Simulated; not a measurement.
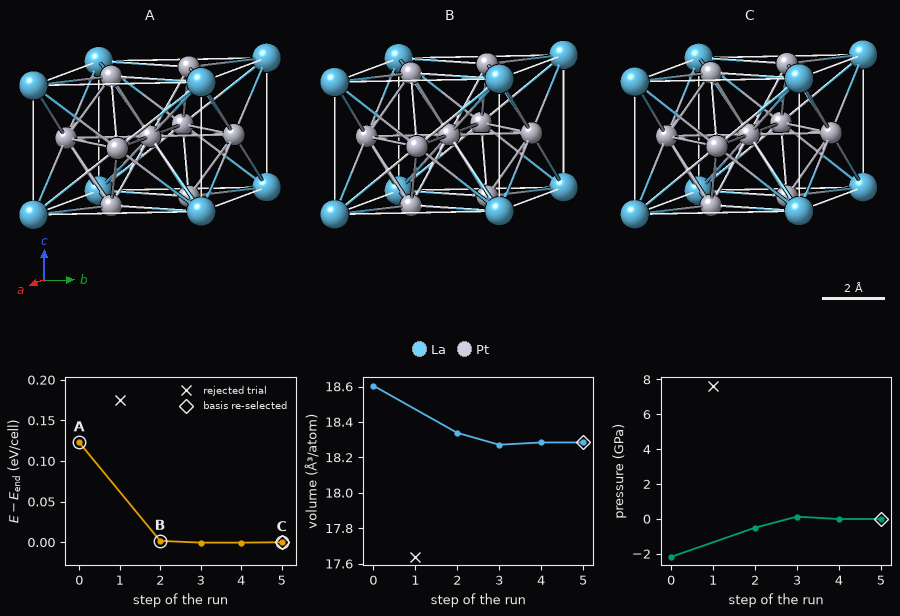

Frames of a relaxation of crystalline LaPt₅ (a generated structure, set up in P6/mmm), marked on the history of the run. The picture is a ball-and-stick view of the cell of the calculation, seen slightly off an axis.

Method: DFT PBEsol, scalar-relativistic, plane waves, PAW. Set-up: plane-wave cutoff 420 eV; k-point mesh 6 × 6 × 8; occupations gaussian; smearing width 0.05 eV; no spin polarisation; cell and atoms relaxed; force threshold 0.005 eV/Å; at most 80 steps.

Q: Describe the path.

A: The atoms keep their places relative to the cell (all moves are under 0.005 Å). The drawn cell changes as follows: a = b 5.502 → 5.386 Å (−2.1 %), c 4.258 → 4.367 Å (+2.6 %); the volume changes by −1.7 %. Near-neighbour distances that change, for instance: La–Pt 3.177 → 3.110 Å, Pt–Pt 2.751 → 2.693 Å, Pt–Pt 2.656 → 2.680 Å, La–Pt 3.479 → 3.467 Å. The space group stays P6/mmm (No. 191). The energy falls by 0.123 eV per cell of the calculation in 3 accepted moves (5 points after the start). All forces vanish by symmetry, so only the cell relaxes. The pressure goes from −2.18 to 0.00 GPa. The line search rejected the trial step at point 1 of the run. At 1 point the geometry stayed and the basis and grid were re-selected for the new cell (energy shift of 0.4 meV per cell of the calculation at most each time). The run took 15 s on 8 threads of Arm Neoverse V1 (shared host), peak memory 0.73 GiB. From step 0 to 2: volume −1.4 %, energy −0.121 eV per cell of the calculation. From step 2 to 5: volume −0.3 %, energy −1.7 meV per cell of the calculation.

| step | E − E(0), meV/atom | pressure, GPa | volume, Å³/atom | note |
| --- | --- | --- | --- | --- |
| 0 | 0.00 | -2.18 | 18.605 |  |
| 1 | 8.72 | 7.65 | 17.638 | rejected |
| 2 | -20.20 | -0.51 | 18.339 |  |
| 3 | -20.56 | 0.13 | 18.271 |  |
| 4 | -20.56 | -0.01 | 18.284 |  |
| 5 | -20.49 | 0.00 | 18.284 | same geometry, new basis |
